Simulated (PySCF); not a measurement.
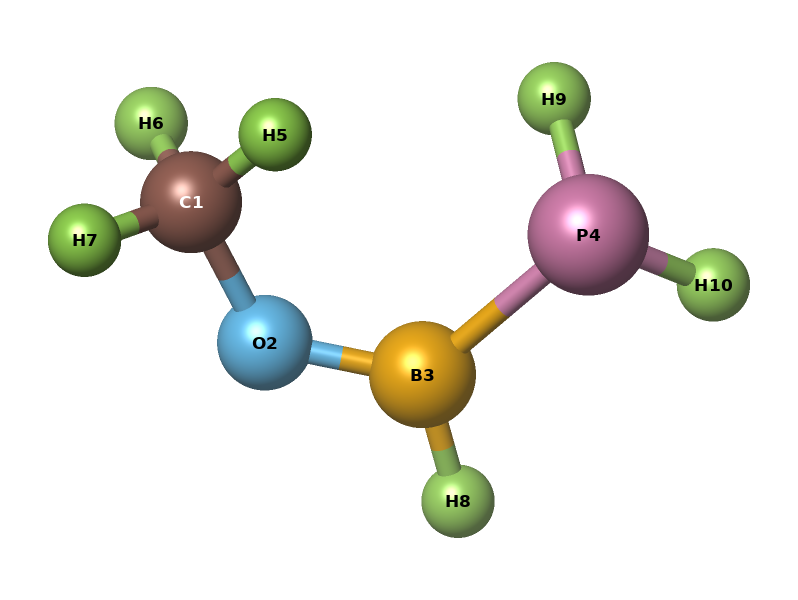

Computed geometry: GFN2-xTB optimisation. No frequency run is at hand to confirm it as a minimum. Method: B3LYP/pcJ-1 indirect spin-spin coupling, non-relativistic, gas phase (PySCF 2.14.0). Isotopes: 11B, 13C, 1H, 17O, 31P.

Give the spin–spin coupling constants of these pairs, with the number of bonds between them: B3/H8, P4/H9, P4/H10, B3/H9, B3/H10, P4/H8, B3/H5.

| pair | bonds apart | J (Hz) |
| --- | --- | --- |
| B3, H8 | 1 | 158.9 |
| P4, H9 | 1 | 214.4 |
| P4, H10 | 1 | 235.2 |
| B3, H9 | 2 | −4.6 |
| B3, H10 | 2 | −2.8 |
| P4, H8 | 2 | 30.5 |
| B3, H5 | 3 | 5.3 |

The geometry is semi-empirical. Around B, P such bond lengths and angles can be off by a tenth of an ångström or more and by several degrees, and values that hang on the shape move with them.

Run time: the B3LYP/pcJ-1 indirect spin-spin coupling run behind this (10 atoms in its input) took 25 s (wall time) on one thread of Arm Neoverse N1, with a peak memory of 0.73 GiB. The host was shared with other jobs.
